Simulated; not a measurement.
# Nudged elastic band of SiH$_{4}$SO$_{3}$ (part 2 of 2)

The same run, continued: SiH$_{4}$SO$_{3}$; RKS r2SCAN/def2-SVP. It belongs to a series of runs on one base structure; here: band between the two ends.

Geometry of the input (Å):
```
Si -0.1066  -0.0212  0.0136
S  1.4183  1.4615  0.2298
O  0.1932  -1.4067  0.8600
H  0.4937  -1.2709  1.7661
O  -1.4389  0.8011  0.5505
O  -0.2589  -0.5895  -1.5286
H  2.3622  0.6623  -0.3171
H  -2.2458  0.2759  0.6225
H  -0.4173  0.0874  -2.1969
```

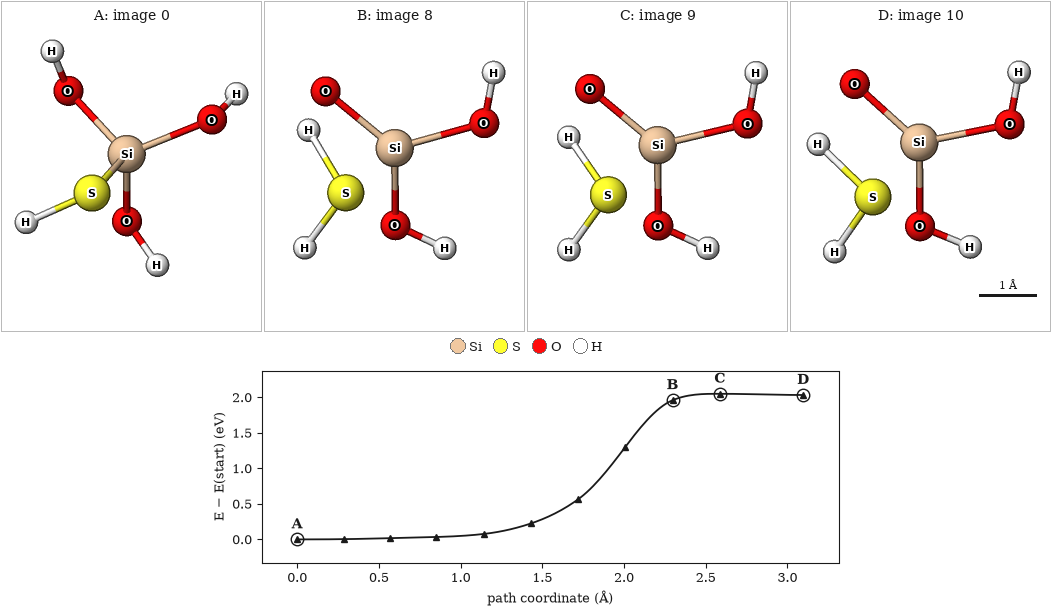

Fig. 1: Images of the last band (counted from 0; ball-and-stick, seen at a tilt) above the energy along the path; the line is a cubic interpolation that uses the forces. The highest image is number 9, 2.050 eV above the start and 0.017 eV above the end (the climbing image); the end lies 2.034 eV above the start. The path is 3.10 Å long. The band converged in 22 iterations.

```
Total energy: -24906.84491302 eV, -915.3096680877 hartree
Atom 0 at    -0.466491    -0.424766    -0.078029 Å, force     0.000327     0.000231    -0.000452 eV/Å
Atom 1 at     1.538194     0.946405     0.863263 Å, force     0.000155     0.000424    -0.000097 eV/Å
Atom 2 at    -0.071840    -1.536704     0.922367 Å, force    -0.000113    -0.000195     0.000313 eV/Å
Atom 3 at     1.282524    -0.335594     1.359914 Å, force    -0.000405    -0.000359     0.000032 eV/Å
Atom 4 at    -1.768527     0.577551     0.046909 Å, force     0.000162    -0.000153    -0.000406 eV/Å
Atom 5 at    -0.055817    -0.422043    -1.666931 Å, force     0.000076    -0.000008     0.000113 eV/Å
Atom 6 at     2.322824     0.460825    -0.125525 Å, force     0.000003     0.000002    -0.000020 eV/Å
Atom 7 at    -2.223430     0.543835     0.898461 Å, force    -0.000033     0.000007     0.000466 eV/Å
Atom 8 at    -0.557539     0.190492    -2.220431 Å, force    -0.000170     0.000051     0.000051 eV/Å
Dipole moment:    -0.029886     0.631802    -0.194144 e Å
this run last wrote the band of iteration 22 to [file]
```

The last band as extended XYZ (Å, eV, eV/Å)
```
9
Properties=species:S:1:pos:R:3:forces:R:3 image=0 energy=-24908.89538
Si   -0.1066   -0.0212    0.0136    0.0026  -0.0038   0.0080
S     1.4183    1.4615    0.2298   -0.0038  -0.0057  -0.0001
O     0.1932   -1.4067    0.8600    0.0068   0.0061   0.0031
H     0.4937   -1.2709    1.7661   -0.0035  -0.0019  -0.0015
O    -1.4389    0.8011    0.5505    0.0003   0.0018  -0.0042
O    -0.2589   -0.5895   -1.5286   -0.0036   0.0049  -0.0050
H     2.3622    0.6623   -0.3171   -0.0001   0.0005  -0.0007
H    -2.2458    0.2759    0.6225    0.0006  -0.0006   0.0002
H    -0.4173    0.0874   -2.1969    0.0005  -0.0013   0.0002
9
Properties=species:S:1:pos:R:3:forces:R:3 image=1 energy=-24908.89161
Si   -0.1213   -0.0193    0.0019    0.0044  -0.0057   0.0023
S     1.4249    1.4231    0.3190    0.0020   0.0024  -0.0047
O     0.0795   -1.3926    0.8969    0.0111  -0.0010  -0.0058
H     0.5697   -1.2719    1.7182   -0.0117   0.0013   0.0099
O    -1.4832    0.8194    0.4251    0.0043   0.0074   0.0128
O    -0.1635   -0.5855   -1.5477   -0.0061  -0.0004   0.0019
H     2.3439    0.6913   -0.3506    0.0006  -0.0004  -0.0047
H    -2.2132    0.2769    0.7487   -0.0035  -0.0078  -0.0160
H    -0.4370    0.0585   -2.2115   -0.0012   0.0042   0.0042
9
Properties=species:S:1:pos:R:3:forces:R:3 image=2 energy=-24908.87788
Si   -0.1457   -0.0216   -0.0184    0.0071   0.0180   0.0059
S     1.3993    1.4125    0.3590    0.0069   0.0056  -0.0074
O     0.0100   -1.3605    0.9353   -0.0021  -0.0217  -0.0073
H     0.6634   -1.2839    1.6398   -0.0150   0.0075   0.0150
O    -1.5499    0.7894    0.3016    0.0166   0.0182   0.0201
O    -0.1033   -0.5853   -1.5675   -0.0070  -0.0100   0.0038
H     2.3369    0.6983   -0.3039    0.0011   0.0033  -0.0151
H    -2.1627    0.3333    0.8907   -0.0118  -0.0268  -0.0193
H    -0.4481    0.0179   -2.2367    0.0042   0.0059   0.0045
9
Properties=species:S:1:pos:R:3:forces:R:3 image=3 energy=-24908.86086
Si   -0.1650   -0.0405   -0.0351    0.0092  -0.0082   0.0045
S     1.3616    1.4046    0.4032    0.0010   0.0347  -0.0162
O     0.0154   -1.3555    0.9480   -0.0133   0.0054  -0.0084
H     0.7456   -1.2742    1.5731   -0.0266  -0.0283   0.0164
O    -1.6250    0.6934    0.1959    0.0178   0.0293   0.0102
O    -0.0584   -0.5712   -1.5901   -0.0047  -0.0184   0.0003
H     2.3158    0.6956   -0.2415    0.0085   0.0133  -0.0092
H    -2.1065    0.4590    0.9971    0.0023  -0.0306   0.0042
H    -0.4835   -0.0112   -2.2506    0.0059   0.0027  -0.0018
9
Properties=species:S:1:pos:R:3:forces:R:3 image=4 energy=-24908.81854
Si   -0.1771   -0.0599   -0.0465    0.0385   0.0176  -0.0105
S     1.3687    1.3548    0.4600   -0.0257   0.1308  -0.0865
O     0.0929   -1.3546    0.9431   -0.0493  -0.0186  -0.0353
H     0.8337   -1.1459    1.5287   -0.0647  -0.1727   0.0718
O    -1.6735    0.6069    0.1394    0.0400   0.0566   0.0249
O    -0.0578   -0.5338   -1.6175    0.0002  -0.0208   0.0072
H     2.3007    0.5954   -0.1634   -0.0031   0.0666   0.0094
H    -2.1180    0.5333    0.9907    0.0472  -0.0178   0.0342
H    -0.5698    0.0039   -2.2346    0.0169  -0.0417  -0.0153
9
Properties=species:S:1:pos:R:3:forces:R:3 image=5 energy=-24908.67052
Si   -0.2047   -0.0915   -0.0425    0.1274   0.1465  -0.0035
S     1.4099    1.2462    0.5556   -0.1016   0.3387  -0.2664
O     0.1309   -1.3440    0.9809   -0.1045  -0.0251  -0.1212
H     0.8971   -0.9756    1.4558   -0.1002  -0.4968   0.2526
O    -1.7136    0.5526    0.1085    0.0777   0.0663   0.0593
O    -0.0662   -0.5121   -1.6262    0.0358  -0.0159   0.0324
H     2.2918    0.5179   -0.1721   -0.0391   0.0843   0.0200
H    -2.1614    0.5603    0.9614    0.0867  -0.0108   0.0455
H    -0.5839    0.0462   -2.2214    0.0178  -0.0872  -0.0187
9
Properties=species:S:1:pos:R:3:forces:R:3 image=6 energy=-24908.33023
Si   -0.2502   -0.1508   -0.0435    0.4328   0.5873   0.0094
S     1.4501    1.1216    0.6691   -0.2280   0.6117  -0.5105
O     0.1590   -1.3423    1.0156    0.0530   0.1010  -0.0841
H     0.9287   -0.8029    1.3636   -0.4276  -1.1436   0.3874
O    -1.7445    0.5304    0.0839    0.1135  -0.0543   0.0897
O    -0.0743   -0.4948   -1.6398    0.0244  -0.0562   0.0560
H     2.3051    0.4838   -0.1664   -0.0590   0.0703  -0.0038
H    -2.1941    0.5620    0.9356    0.0714   0.0061   0.0617
H    -0.5800    0.0930   -2.2182    0.0195  -0.1224  -0.0058
9
Properties=species:S:1:pos:R:3:forces:R:3 image=7 energy=-24907.59170
Si   -0.3235   -0.2500   -0.0487    0.7723   1.0478   0.0389
S     1.4880    1.0139    0.7692   -0.2734   0.5840  -0.5278
O     0.1426   -1.3674    1.0206    1.0602   0.7885   0.3722
H     0.9948   -0.6206    1.2983   -1.5629  -2.0462  -0.0323
O    -1.7616    0.5411    0.0658    0.0367  -0.2003   0.0814
O    -0.0724   -0.4740   -1.6528   -0.0455  -0.1448   0.0294
H     2.3154    0.4698   -0.1530   -0.0267   0.0512  -0.0260
H    -2.2097    0.5575    0.9194    0.0252   0.0244   0.0619
H    -0.5737    0.1296   -2.2188    0.0140  -0.1045   0.0023
9
Properties=species:S:1:pos:R:3:forces:R:3 image=8 energy=-24906.93549
Si   -0.3908   -0.3403   -0.0568    0.2575   0.2925   0.0537
S     1.5096    0.9544    0.8302   -0.1046  -0.0003  -0.0650
O     0.0443   -1.4450    0.9757    0.3805   0.2858   0.1372
H     1.1251   -0.4552    1.3019   -0.5540  -0.4498  -0.1910
O    -1.7644    0.5603    0.0561    0.0167  -0.0564   0.0274
O    -0.0621   -0.4468   -1.6597   -0.0033  -0.0377   0.0122
H     2.3186    0.4638   -0.1370   -0.0126   0.0073   0.0014
H    -2.2151    0.5500    0.9097    0.0185   0.0020   0.0256
H    -0.5654    0.1589   -2.2201    0.0014  -0.0433  -0.0015
9
Properties=species:S:1:pos:R:3:forces:R:3 image=9 energy=-24906.84491
Si   -0.4665   -0.4248   -0.0780    0.0003   0.0002  -0.0005
S     1.5382    0.9464    0.8633    0.0002   0.0004  -0.0001
O    -0.0718   -1.5367    0.9224   -0.0001  -0.0002   0.0003
H     1.2825   -0.3356    1.3599   -0.0004  -0.0004   0.0000
O    -1.7685    0.5776    0.0469    0.0002  -0.0002  -0.0004
O    -0.0558   -0.4220   -1.6669    0.0001   0.0000   0.0001
H     2.3228    0.4608   -0.1255    0.0000   0.0000   0.0000
H    -2.2234    0.5438    0.8985    0.0000   0.0000   0.0005
H    -0.5575    0.1905   -2.2204   -0.0002   0.0001   0.0001
9
Properties=species:S:1:pos:R:3:forces:R:3 image=10 energy=-24906.86185
Si   -0.5221   -0.4793   -0.0904   -0.0084  -0.0233   0.0149
S     1.5028    0.9252    0.8355   -0.0040  -0.0057  -0.0076
O    -0.2566   -1.6646    0.8502    0.0033   0.0141  -0.0090
H     1.6283   -0.2125    1.5625    0.0043   0.0022  -0.0049
O    -1.7597    0.6107    0.0314    0.0169  -0.0022  -0.0194
O    -0.0267   -0.3715   -1.6588   -0.0109   0.0180   0.0019
H     2.2622    0.4381   -0.1722    0.0080   0.0006   0.0080
H    -2.2785    0.5185    0.8407   -0.0167   0.0032   0.0144
H    -0.5498    0.2354   -2.1989    0.0075  -0.0069   0.0016
```

Results in brief

```json
{"quantity": "outcome", "value": "converged"}
{"quantity": "highest image above the start", "value": "2.050 eV"}
{"quantity": "highest image above the end", "value": "0.017 eV"}
{"quantity": "wall time", "value": "6.1 min (CPU time 12 min)"}
{"quantity": "peak memory", "value": "0.17 GiB"}
```

Remarks

Whether the highest image is a saddle point, and of what order, was not checked.

Hardware used: 2 threads of Intel Xeon Platinum 8488C (Sapphire Rapids). The host was shared, and the program was a development build.
